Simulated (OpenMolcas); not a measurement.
# A workflow on OH− (hydroxide)

Wanted: a single-point energy (HF/6-31G), then the energy (FCI/6-31G) of OH− (hydroxide). 

The results are computed with OpenMolcas 26.06.

1 further run of the same task is left out (set aside as unsound or not needed).

### 1 Starting point

OH−: 2 atoms, total charge -1, spin state singlet. SMILES: `[OH-]`. The O1–H2 distance was set to 1.204 Å, away from the relaxed value.

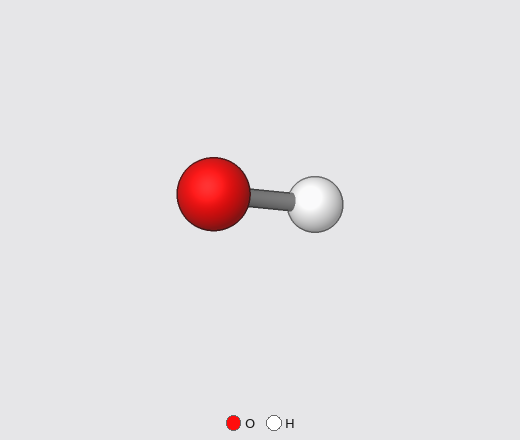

The structure, seen from a chosen angle (oxygen red, hydrogen white).

### 2 The energy at HF/6-31G (run 1)

input.xyz

```xyz
2

O      0.617669    -0.197690     0.318734
H     -0.411800     0.131800    -0.212500
```

step1.input

```
&gateway
 baslib = $CurrDir
 coord = input.xyz
 basis = 6-31G
 group = NoSym

&seward

&scf
 charge = -1
 prorbitals = 1 1
```

The basis set 6-31G is read from a file made from the Basis Set Exchange's data (not shown).

On the command line:

```console
export MOLCAS_MEM=1860
pymolcas step1.input > step1.log
```

Output:

```text
--- Start Module: gateway ---
[...]
--- Stop Module: gateway /rc=_RC_ALL_IS_WELL_ ---
--- Start Module: seward ---
[...]
      Basis functions           11
--- Stop Module: seward /rc=_RC_ALL_IS_WELL_ ---
--- Start Module: scf ---
[...]
       Convergence after  12 Iterations
[...]
::    Total SCF energy                                -75.2888747713
[...]
      Total spin, S                                     0.0000000000
[...]
      Total electronic charge=   10.000000
      Total            charge=   -1.000000
[...]
      Dipole Moment (debye):
      Origin of the operator (angstrom)=    0.5566   -0.1782    0.2872
                   X= -3.2348E-01               Y=  1.0353E-01               Z= -1.6692E-01           Total=  3.7845E-01
      Center of Charge (angstrom)
[...]
--- Stop Module: scf /rc=_RC_ALL_IS_WELL_ ---
[...]
```

Run time: 1.4 s. Hardware: 1 thread of Arm Neoverse V2, shared host; peak memory 0.37 GiB.

### 3 The energy at FCI/6-31G (run 2)

input.xyz is that of step 2.

step2.input

```
&GATEWAY
  BasLib=$CurrDir
  Coord=input.xyz
  Basis=6-31G
  Group=NoSym

&SEWARD

&RASSCF
  FileOrb=$CurrDir/step1.ScfOrb
  Spin=1
  Nactel=8 0 0
  Inactive=1
  Ras2=10
  CIRoot=3 3 1
  OrbListing=Nothing
  CIOnly
```

The basis set 6-31G is read from a file made from the Basis Set Exchange's data (not shown).

On the command line:

```console
export MOLCAS_MEM=1860
pymolcas step2.input > step2.log
```

Output:

```text
--- Start Module: gateway ---
[...]
--- Stop Module: gateway /rc=_RC_ALL_IS_WELL_ ---
--- Start Module: seward ---
[...]
      Basis functions           11
--- Stop Module: seward /rc=_RC_ALL_IS_WELL_ ---
--- Start Module: rasscf ---
[...]
      Number of active orbitals                 10
[...]
      Spin quantum number                      0.0
[...]
      Active orbitals                           10
[...]
      Number of CSFs                         13860
[...]
      Number of root(s) required                 3
[...]
      printout of CI-coefficients larger than  0.05 for root  1
      energy=     -75.430435
      conf/sym  1111111111     Coeff  Weight
             1  2222000000  -0.96838 0.93777
            13  2022200000   0.13382 0.01791
            71  2022ud0000   0.06823 0.00466
           221  2220000200   0.05306 0.00281
           278  2202002000   0.05306 0.00281
           321  2022020000   0.05077 0.00258
[...]
      Natural orbitals and occupation numbers for root  1
      sym 1:   1.987383   1.929986   1.978701   1.978701   0.068032   0.002394   0.019830   0.019830   0.011591   0.003553
      Natural orbitals and occupation numbers for root  2
      sym 1:   1.989133   1.977954   1.980928   0.993139   1.001058   0.003995   0.018585   0.008091   0.017145   0.009974
      Natural orbitals and occupation numbers for root  3
      sym 1:   1.989133   1.977954   0.993139   1.980928   1.001058   0.003995   0.008091   0.018585   0.017145   0.009974
      ************************************************************************************************************************
      *                                                    Final results                                                     *
[...]
::    RASSCF root number  1 Total energy:    -75.43043482
::    RASSCF root number  2 Total energy:    -75.27572499
::    RASSCF root number  3 Total energy:    -75.27572499
[...]
      Total electronic charge=   10.000000
      Total            charge=   -1.000000
[...]
      Dipole Moment (debye):
      Origin of the operator (angstrom)=    0.5566   -0.1782    0.2872
                   X=  1.8649E+00               Y= -5.9688E-01               Z=  9.6235E-01           Total=  2.1818E+00
      Center of Charge (angstrom)
[...]
--- Stop Module: rasscf /rc=_RC_ALL_IS_WELL_ ---
[...]
```

Wall time 2.2 s (1 thread of Arm Neoverse V2, shared host); peak memory 0.37 GiB.

The roots found:

```tsv
excited state	energy (eV)
1	4.210
2	4.210
```

### 4 Outcome

```
                                                              quantity         value
                                         run 1, HF/6-31G: total energy  -75.28887 Eh
                                          run 1, HF/6-31G: HOMO energy      -1.84 eV
                                          run 1, HF/6-31G: LUMO energy      14.19 eV
run 1, HF/6-31G: HOMO–LUMO gap (to an unbound level, set by the basis)      16.03 eV
                                        run 2, FCI/6-31G: total energy  -75.43043 Eh
   run 2, FCI/6-31G: lowest excitation energy within this active space       4.21 eV
```

For an anion, states without diffuse functions may be basis-held continuum.
